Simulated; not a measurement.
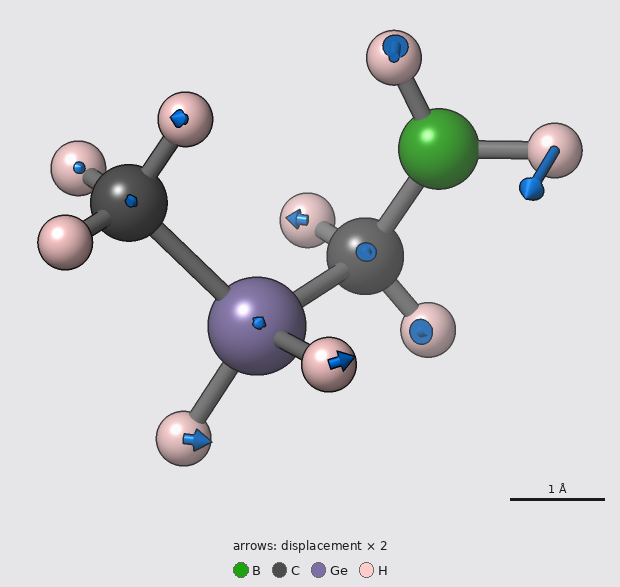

This is a relaxation of C$_{2}$H$_{9}$BGe (coarse preliminary run). The starting structure is drawn; blue arrows show the displacements, magnified 2 times. The two geometries are superimposed by the best rigid fit.

A ball-and-stick model, seen at a tilt.

The start comes from a force field.

Theory: RKS PBE-D4/def2-SVP. Set-up: force threshold 0.03 eV/Å; at most 200 steps.

**Describe the change and its energy.**

The largest move after the best rigid fit is that of an H atom, 0.57 Å. By element the largest moves are H 0.57 Å, C 0.14 Å, Ge 0.07 Å, B 0.03 Å. Near-neighbour distances that change, for instance: C–Ge 1.917 → 2.020 Å, C–H 1.170 → 1.108 Å, B–H 1.167 → 1.221 Å, C–H 1.056 → 1.107 Å. Among the angles between lasting bonds that change: H–C–H 116.3° → 108.8°, B–C–Ge 108.2° → 100.8°, B–C–H 110.0° → 117.4°. Among other motions, groups turn about B–C by about 25°. The energy falls by 10.2 kcal/mol in 7 geometry steps. The largest force component goes from 3.9 to 0.026 eV/Å.

Cost: the run behind this (13 atoms in its input) took 10 s of wall time on 4 threads of Arm Neoverse V2. The command was `dft run in.yaml --threads 4 --pin off --events-out ev --progress --plain --max-ram 10444MiB`. The host was shared with other jobs. The program was a development build.
